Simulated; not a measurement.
# Geometry relaxation, with input and output: C$_{4}$H$_{8}$Cl$_{2}$

System: C$_{4}$H$_{8}$Cl$_{2}$ (1,4-dichlorobutane), SMILES ClCCCCCl.
Method: HF/6-31G*, RHF.

The geometry comes from this level: PBE0-D4/def2-TZVP. Figures and captions count atoms from 1; the log counts them from 0 in places.

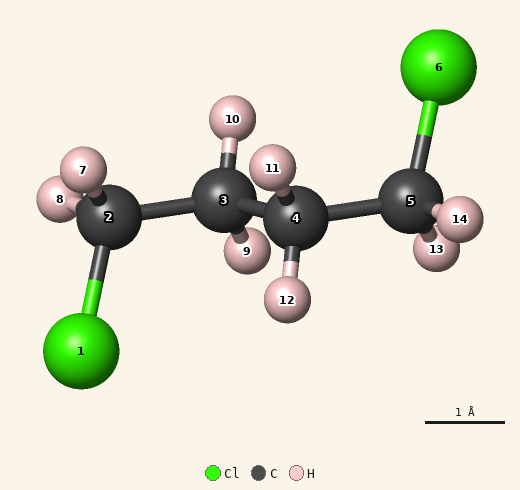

*The input geometry (ball-and-stick view, seen at a tilt; atoms are numbered from 1 in the order of the input).*

Bond lengths as drawn: C–C 1.51 to 1.52 Å, C–Cl 1.79 Å and C–H 1.09 to 1.10 Å.

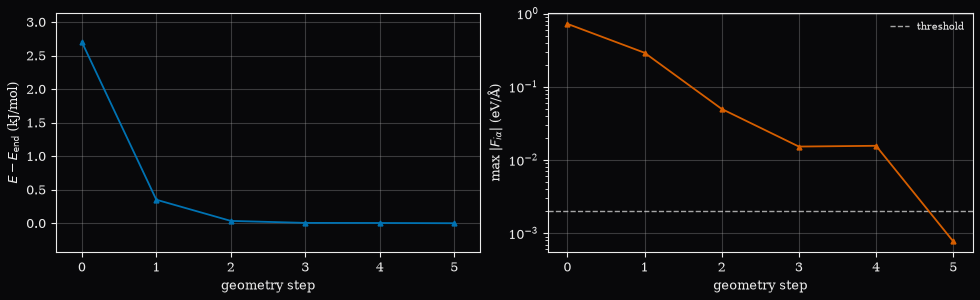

*Progress of the relaxation, step by step (the first geometry is step 0 here and step 1 in the log).*

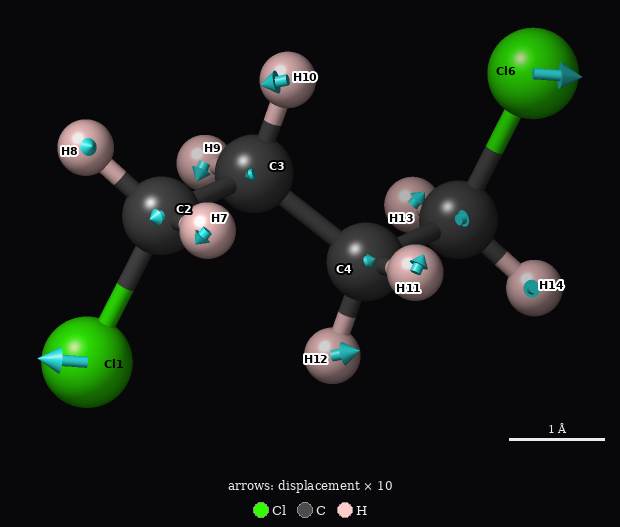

*The starting structure with the displacements as teal arrows, magnified 10 times (ball-and-stick view, seen at a tilt). The two geometries are laid on each other by the best rigid fit.*

After 5 geometry steps the energy has fallen by 2.70 kJ/mol. Largest force component: 0.72 eV/Å at the start, 0.00077 eV/Å at the end. The largest moves after the best rigid fit, 0.054 Å, are those of Cl1 and Cl6. Largest moves by element: Cl 0.054 Å, H 0.032 Å, C 0.017 Å. Distances before and after: C2–C3 1.509 → 1.521 Å, C5–Cl6 1.790 → 1.802 Å, C2–H7 1.090 → 1.080 Å, C3–C4 1.517 → 1.528 Å. (Atoms are counted from 1 in the order of the input.)

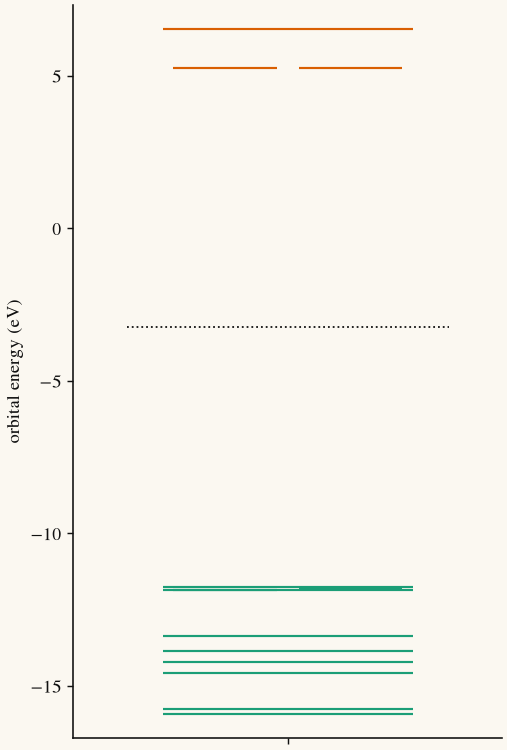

*Orbital energies near the frontier; the dotted line parts filled from empty levels, and levels within 0.02 eV of each other stand side by side.*

Highest filled −11.76 eV, lowest empty 5.25 eV, 17.01 eV apart.

These pictures come from the run below.

Input:
```yaml
crystal:
  periodic: [false, false, false]
  atoms:
    - {symbol: Cl, position_ang: [-0.417580, -2.555730, -1.320130]}
    - {symbol: C, position_ang: [0.856070, -1.697590, -0.399890]}
    - {symbol: C, position_ang: [0.300970, -0.557050, 0.418100]}
    - {symbol: C, position_ang: [-0.301180, 0.556950, -0.418080]}
    - {symbol: C, position_ang: [-0.855960, 1.697650, 0.399920]}
    - {symbol: Cl, position_ang: [0.418060, 2.555830, 1.319610]}
    - {symbol: H, position_ang: [1.581810, -1.348790, -1.135300]}
    - {symbol: H, position_ang: [1.328520, -2.447290, 0.232810]}
    - {symbol: H, position_ang: [-0.444900, -0.944510, 1.119910]}
    - {symbol: H, position_ang: [1.123970, -0.156690, 1.020250]}
    - {symbol: H, position_ang: [0.444610, 0.944260, -1.120050]}
    - {symbol: H, position_ang: [-1.124350, 0.156670, -1.020060]}
    - {symbol: H, position_ang: [-1.581470, 1.349010, 1.135630]}
    - {symbol: H, position_ang: [-1.328570, 2.447290, -0.232720]}
basis:
  gaussian: {orbitals: "6-31G*"}
output: {orbitals: {seedname: orbitals}}
relax: {f_tol: 0.002}
hamiltonian: {xc: hf}
```

Launch command:
```bash
dft run job.yaml --threads 1 --pin off --max-ram 3480MiB --events-out events.jsonl --progress --plain --runs-dir runs
```

Log:
```
The last accepted step is kept in runs//last_step.txt (removed where the run ends without a failure and the disk answers)
Functional definition: HF
  name "HF"
  exchange = exact_x
  correlation = 0
1314 factors; integrals over basis functions are off by at most 3.0e-4 eV
mean field evaluation 1: about -29252.7151 eV, gradient 2.6e1 eV
mean field evaluation 2: about -29252.8305 eV, gradient 2.6e1 eV
mean field evaluation 4: about -29254.9801 eV, gradient 3.0e0 eV
mean field evaluation 8: about -29255.0081 eV, gradient 1.1e-1 eV
mean field -29255.00815775 eV, -1075.1017200406 hartree, gradient 1.5e-5 eV, S^2 0.000000; 0 other end points of the search recorded, 0 dependent functions left out
the calculation of the forces begins
reference -29255.00815775 eV, -1075.1017200406 hartree; 33, 33 occupied and 81, 81 virtual orbitals, 1314 factors
relax step   1: F+E_penalty+E_count = -29255.00815775 eV  Δ(F+E_penalty+E_count) = +0.000e0 eV  max|allowed force component| = 7.234e-1 eV/Å  Δτ_max = 0.0000 Å  (33 SCF iters, accepted)
these checks for a lower state are left out or cut short: starts, cluster_reference, orbital_swaps, neighbouring_geometries, increment
1314 factors; integrals over basis functions are off by at most 2.9e-4 eV
mean field evaluation 16: about -29255.0325 eV, gradient 1.7e-4 eV
mean field -29255.03254460 eV, -1075.1026162408 hartree, gradient 2.6e-5 eV, S^2 0.000000; 0 other end points of the search recorded, 0 dependent functions left out
the calculation of the forces begins
reference -29255.03254460 eV, -1075.1026162408 hartree; 33, 33 occupied and 81, 81 virtual orbitals, 1314 factors
relax step   2: F+E_penalty+E_count = -29255.03254460 eV  Δ(F+E_penalty+E_count) = -2.439e-2 eV  max|allowed force component| = 2.914e-1 eV/Å  Δτ_max = 0.0643 Å  (32 SCF iters, accepted)
these checks for a lower state are left out or cut short: starts, cluster_reference, orbital_swaps, neighbouring_geometries, increment
1314 factors; integrals over basis functions are off by at most 2.9e-4 eV
mean field -29255.03581803 eV, -1075.1027365371 hartree, gradient 2.7e-5 eV, S^2 0.000000; 0 other end points of the search recorded, 0 dependent functions left out
the calculation of the forces begins
reference -29255.03581803 eV, -1075.1027365371 hartree; 33, 33 occupied and 81, 81 virtual orbitals, 1314 factors
relax step   3: F+E_penalty+E_count = -29255.03581803 eV  Δ(F+E_penalty+E_count) = -3.273e-3 eV  max|allowed force component| = 4.981e-2 eV/Å  Δτ_max = 0.0143 Å  (31 SCF iters, accepted)
these checks for a lower state are left out or cut short: starts, cluster_reference, orbital_swaps, neighbouring_geometries, increment
1314 factors; integrals over basis functions are off by at most 2.9e-4 eV
mean field evaluation 32: about -29255.0361 eV, gradient 1.1e-5 eV
mean field -29255.03612491 eV, -1075.1027478148 hartree, gradient 1.1e-5 eV, S^2 0.000000; 0 other end points of the search recorded, 0 dependent functions left out
the calculation of the forces begins
reference -29255.03612491 eV, -1075.1027478148 hartree; 33, 33 occupied and 81, 81 virtual orbitals, 1314 factors
relax step   4: F+E_penalty+E_count = -29255.03612491 eV  Δ(F+E_penalty+E_count) = -3.069e-4 eV  max|allowed force component| = 1.526e-2 eV/Å  Δτ_max = 0.0029 Å  (27 SCF iters, accepted)
these checks for a lower state are left out or cut short: starts, cluster_reference, orbital_swaps, neighbouring_geometries, increment
1314 factors; integrals over basis functions are off by at most 2.9e-4 eV
mean field -29255.03613855 eV, -1075.1027483158 hartree, gradient 9.1e-6 eV, S^2 0.000000; 0 other end points of the search recorded, 0 dependent functions left out
the calculation of the forces begins
reference -29255.03613855 eV, -1075.1027483158 hartree; 33, 33 occupied and 81, 81 virtual orbitals, 1314 factors
relax step   5: F+E_penalty+E_count = -29255.03613855 eV  Δ(F+E_penalty+E_count) = -1.363e-5 eV  max|allowed force component| = 1.563e-2 eV/Å  Δτ_max = 0.0061 Å  (27 SCF iters, accepted)
these checks for a lower state are left out or cut short: starts, cluster_reference, orbital_swaps, neighbouring_geometries, increment
1314 factors; integrals over basis functions are off by at most 2.9e-4 eV
mean field -29255.03617595 eV, -1075.1027496903 hartree, gradient 2.2e-5 eV, S^2 0.000000; 0 other end points of the search recorded, 0 dependent functions left out
the calculation of the forces begins
reference -29255.03617595 eV, -1075.1027496903 hartree; 33, 33 occupied and 81, 81 virtual orbitals, 1314 factors
relax step   6: F+E_penalty+E_count = -29255.03617595 eV  Δ(F+E_penalty+E_count) = -3.740e-5 eV  max|allowed force component| = 7.747e-4 eV/Å  Δτ_max = 0.0029 Å  (25 SCF iters, accepted)
1314 factors; integrals over basis functions are off by at most 2.9e-4 eV
mean field -29255.03617595 eV, -1075.1027496903 hartree, gradient 2.2e-5 eV, S^2 0.000000; 1 other end points of the search recorded, 0 dependent functions left out
the calculation of the forces begins
reference -29255.03617595 eV, -1075.1027496903 hartree; 33, 33 occupied and 81, 81 virtual orbitals, 1314 factors
Total energy: -29255.03617595 eV, -1075.1027496903 hartree
Atom 0 at    -0.410059    -2.608809    -1.315031 Å, force     0.000154     0.000720     0.000304 eV/Å
Atom 1 at     0.861356    -1.711687    -0.406931 Å, force     0.000470     0.000218     0.000685 eV/Å
Atom 2 at     0.295404    -0.566647     0.418943 Å, force    -0.000775    -0.000240    -0.000523 eV/Å
Atom 3 at    -0.295472     0.566626    -0.418932 Å, force     0.000387     0.000200     0.000364 eV/Å
Atom 4 at    -0.861331     1.711712     0.406940 Å, force    -0.000192    -0.000389    -0.000662 eV/Å
Atom 5 at     0.410242     2.608784     1.314840 Å, force    -0.000056    -0.000298    -0.000018 eV/Å
Atom 6 at     1.569493    -1.362822    -1.143400 Å, force     0.000323    -0.000324    -0.000214 eV/Å
Atom 7 at     1.343388    -2.442003     0.223654 Å, force    -0.000207    -0.000203    -0.000170 eV/Å
Atom 8 at    -0.453111    -0.955492     1.102556 Å, force     0.000424    -0.000253     0.000470 eV/Å
Atom 9 at     1.111605    -0.185237     1.025028 Å, force     0.000176    -0.000321    -0.000039 eV/Å
Atom 10 at     0.453018     0.955417    -1.102601 Å, force    -0.000410     0.000323    -0.000452 eV/Å
Atom 11 at    -1.111728     0.185248    -1.024958 Å, force    -0.000171     0.000093    -0.000072 eV/Å
Atom 12 at    -1.569392     1.362901     1.143509 Å, force    -0.000375     0.000287     0.000184 eV/Å
Atom 13 at    -1.343412     2.442019    -0.223619 Å, force     0.000251     0.000187     0.000143 eV/Å
Dipole moment:    -0.000042     0.000017     0.000057 e Å
```

Trajectory as extended XYZ (Å, eV, eV/Å), 6 frames, from step=1 to step=6:
```
14
Properties=species:S:1:pos:R:3:forces:R:3 step=1 energy=-29255.00816
Cl   -0.4176   -2.5557   -1.3201   -0.1521  -0.1993  -0.1362
C     0.8561   -1.6976   -0.3999    0.6481  -0.2612  -0.1347
C     0.3010   -0.5571    0.4181    0.0510   0.0547   0.7234
C    -0.3012    0.5569   -0.4181   -0.0516  -0.0545  -0.7234
C    -0.8560    1.6977    0.3999   -0.6477   0.2609   0.1351
Cl    0.4181    2.5558    1.3196    0.1522   0.1994   0.1362
H     1.5818   -1.3488   -1.1353   -0.2307  -0.1369   0.2778
H     1.3285   -2.4473    0.2328   -0.1451   0.2714  -0.2125
H    -0.4449   -0.9445    1.1199    0.2134   0.1032  -0.1939
H     1.1240   -0.1567    1.0203   -0.2398  -0.1883  -0.1932
H     0.4446    0.9443   -1.1200   -0.2133  -0.1032   0.1939
H    -1.1243    0.1567   -1.0201    0.2400   0.1882   0.1932
H    -1.5815    1.3490    1.1356    0.2305   0.1368  -0.2779
H    -1.3286    2.4473   -0.2327    0.1451  -0.2713   0.2123
14
Properties=species:S:1:pos:R:3:forces:R:3 step=2 energy=-29255.03254
Cl   -0.4016   -2.6179   -1.3212   -0.0778   0.0029  -0.0337
C     0.8559   -1.7149   -0.4094    0.2826  -0.0667  -0.0312
C     0.2963   -0.5689    0.4129   -0.0495   0.0469   0.2914
C    -0.2965    0.5688   -0.4129    0.0494  -0.0468  -0.2913
C    -0.8558    1.7149    0.4094   -0.2826   0.0667   0.0312
Cl    0.4020    2.6181    1.3207    0.0777  -0.0030   0.0337
H     1.5749   -1.3676   -1.1400   -0.0837  -0.0256   0.0329
H     1.3391   -2.4447    0.2253   -0.0537   0.0679  -0.0333
H    -0.4483   -0.9555    1.1061    0.0417   0.0259  -0.0661
H     1.1174   -0.1897    1.0178   -0.0410  -0.0303  -0.0498
H     0.4480    0.9553   -1.1062   -0.0417  -0.0259   0.0661
H    -1.1177    0.1896   -1.0176    0.0411   0.0303   0.0499
H    -1.5746    1.3677    1.1403    0.0837   0.0255  -0.0329
H    -1.3392    2.4447   -0.2252    0.0536  -0.0678   0.0333
14
Properties=species:S:1:pos:R:3:forces:R:3 step=3 energy=-29255.03582
Cl   -0.4084   -2.6058   -1.3178   -0.0255  -0.0189  -0.0208
C     0.8600   -1.7117   -0.4075    0.0498  -0.0009   0.0231
C     0.2962   -0.5666    0.4181   -0.0028   0.0089   0.0250
C    -0.2964    0.5665   -0.4181    0.0029  -0.0089  -0.0250
C    -0.8600    1.7118    0.4076   -0.0498   0.0009  -0.0232
Cl    0.4088    2.6059    1.3174    0.0255   0.0189   0.0209
H     1.5732   -1.3644   -1.1398   -0.0113   0.0097  -0.0177
H     1.3410   -2.4412    0.2246   -0.0074  -0.0179   0.0062
H    -0.4493   -0.9535    1.1063   -0.0075  -0.0069  -0.0142
H     1.1149   -0.1872    1.0221    0.0012   0.0175  -0.0057
H     0.4491    0.9533   -1.1064    0.0075   0.0070   0.0142
H    -1.1152    0.1872   -1.0219   -0.0012  -0.0175   0.0057
H    -1.5729    1.3645    1.1400    0.0113  -0.0097   0.0177
H    -1.3410    2.4412   -0.2245    0.0074   0.0179  -0.0062
14
Properties=species:S:1:pos:R:3:forces:R:3 step=4 energy=-29255.03612
Cl   -0.4094   -2.6063   -1.3171   -0.0100  -0.0108  -0.0075
C     0.8612   -1.7121   -0.4070    0.0125   0.0152   0.0145
C     0.2962   -0.5664    0.4188    0.0020  -0.0028  -0.0012
C    -0.2963    0.5663   -0.4187   -0.0020   0.0028   0.0012
C    -0.8611    1.7121    0.4070   -0.0125  -0.0153  -0.0145
Cl    0.4097    2.6063    1.3167    0.0100   0.0108   0.0075
H     1.5716   -1.3639   -1.1414   -0.0014   0.0031  -0.0079
H     1.3420   -2.4424    0.2243   -0.0036  -0.0076   0.0021
H    -0.4507   -0.9543    1.1045   -0.0057  -0.0045  -0.0008
H     1.1135   -0.1850    1.0232    0.0031   0.0051   0.0006
H     0.4505    0.9542   -1.1046    0.0057   0.0045   0.0009
H    -1.1137    0.1850   -1.0230   -0.0031  -0.0051  -0.0006
H    -1.5715    1.3640    1.1416    0.0013  -0.0031   0.0079
H    -1.3420    2.4424   -0.2242    0.0036   0.0076  -0.0021
14
Properties=species:S:1:pos:R:3:forces:R:3 step=5 energy=-29255.03614
Cl   -0.4107   -2.6104   -1.3129    0.0030   0.0050  -0.0024
C     0.8610   -1.7110   -0.4072    0.0023  -0.0155   0.0015
C     0.2945   -0.5671    0.4191    0.0048   0.0123  -0.0038
C    -0.2945    0.5671   -0.4190   -0.0045  -0.0121   0.0039
C    -0.8610    1.7110    0.4072   -0.0025   0.0156  -0.0016
Cl    0.4107    2.6107    1.3127   -0.0031  -0.0057   0.0021
H     1.5680   -1.3614   -1.1444   -0.0024  -0.0029  -0.0004
H     1.3442   -2.4408    0.2231    0.0037  -0.0006  -0.0010
H    -0.4550   -0.9565    1.1014   -0.0001   0.0022  -0.0001
H     1.1100   -0.1861    1.0264    0.0005  -0.0017   0.0016
H     0.4550    0.9564   -1.1014    0.0001  -0.0022   0.0002
H    -1.1100    0.1860   -1.0263   -0.0005   0.0019  -0.0016
H    -1.5679    1.3614    1.1445    0.0024   0.0029   0.0004
H    -1.3443    2.4406   -0.2231   -0.0038   0.0007   0.0009
14
Properties=species:S:1:pos:R:3:forces:R:3 step=6 energy=-29255.03618
Cl   -0.4101   -2.6088   -1.3150    0.0002   0.0007   0.0003
C     0.8614   -1.7117   -0.4069    0.0005   0.0002   0.0007
C     0.2954   -0.5666    0.4189   -0.0008  -0.0002  -0.0005
C    -0.2955    0.5666   -0.4189    0.0004   0.0002   0.0004
C    -0.8613    1.7117    0.4069   -0.0002  -0.0004  -0.0007
Cl    0.4102    2.6088    1.3148   -0.0001  -0.0003   0.0000
H     1.5695   -1.3628   -1.1434    0.0003  -0.0003  -0.0002
H     1.3434   -2.4420    0.2237   -0.0002  -0.0002  -0.0002
H    -0.4531   -0.9555    1.1026    0.0004  -0.0003   0.0005
H     1.1116   -0.1852    1.0250    0.0002  -0.0003   0.0000
H     0.4530    0.9554   -1.1026   -0.0004   0.0003  -0.0005
H    -1.1117    0.1852   -1.0250   -0.0002   0.0001  -0.0001
H    -1.5694    1.3629    1.1435   -0.0004   0.0003   0.0002
H    -1.3434    2.4420   -0.2236    0.0003   0.0002   0.0001
```

Summary:

- outcome: converged
- total energy: −1075.102750 hartree
- basis functions: 114
- largest force: 0.001 eV/Å
- SCF solution under orbital rotations: stable
- HOMO: −11.76 eV
- LUMO: 5.25 eV
- dipole moment: 0.00 D
- hardware: 1 thread of Intel Xeon @ 2.90GHz (Ice Lake), 16 GiB of memory available, shared host
- wall time: 25 s
- peak memory: 0.29 GiB
